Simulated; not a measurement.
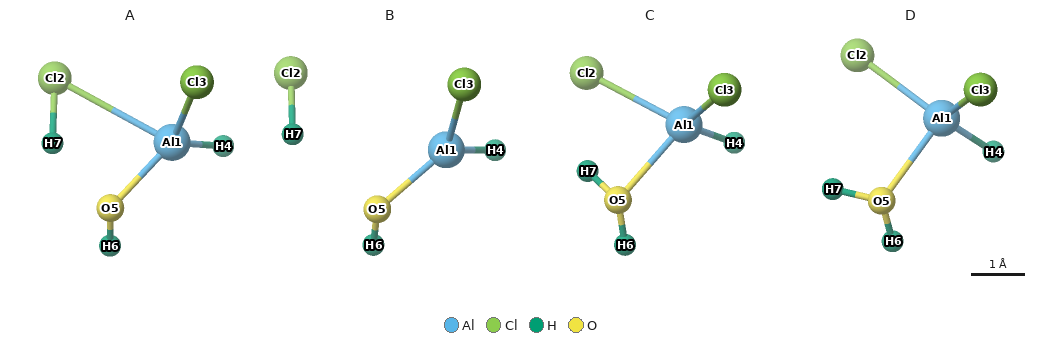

4 geometries from one relaxation of AlH3OCl2, in shuffled order. A ball-and-stick model, seen at a tilt.

The run was meant to prepare an end point of a later path (reaction) calculation, from a guessed geometry; whether the relaxed structure still is that end point isn't judged here.

All numbers below come from RKS PBE0-D4/6-31G*. (no spin polarisation; force threshold 0.03 eV/Å; at most 50 steps)

Question: Order the frames from highest to lowest energy.

Answer: B, A, C, D. They are steps 0, 3, 10, 18, at +1.433 eV, +1.276 eV, +0.516 eV relative to the last. The largest move after the best rigid fit is that of H7, 1.14 Å. Largest moves by element: H 1.14 Å, Cl 0.96 Å, Al 0.80 Å, O 0.34 Å. Among the contacts that change: Cl2–H7 1.334 → 2.780 Å, Al1–Cl2 3.427 → 2.139 Å, O5–H7 2.204 → 0.973 Å, Al1–O5 1.754 → 1.991 Å. New bonds form, among them: Al1–Cl2 (3.43 → 2.14 Å), O5–H7 (2.20 → 0.97 Å). Bonds break, among them: Cl2–H7 (1.33 → 2.78 Å). Among the angles between lasting bonds that change: H4–Al1–O5 122.1° → 100.0°, Cl3–Al1–O5 115.2° → 103.5°, Cl3–Al1–H4 122.5° → 119.0°. The energy falls by 1.433 eV in 15 accepted moves (18 points after the start). The largest force component goes from 0.98 to 0.019 eV/Å. The line search rejected the trial steps at points 4, 13, 15 of the run, counted from 0. The run took 65 s on 1 thread of Arm Neoverse V2, with other jobs on the host, peak memory 0.16 GiB.

Limits of the set-up: the start holds two separate molecules, 2.2 Å apart at their closest, whose relative position is a soft coordinate.
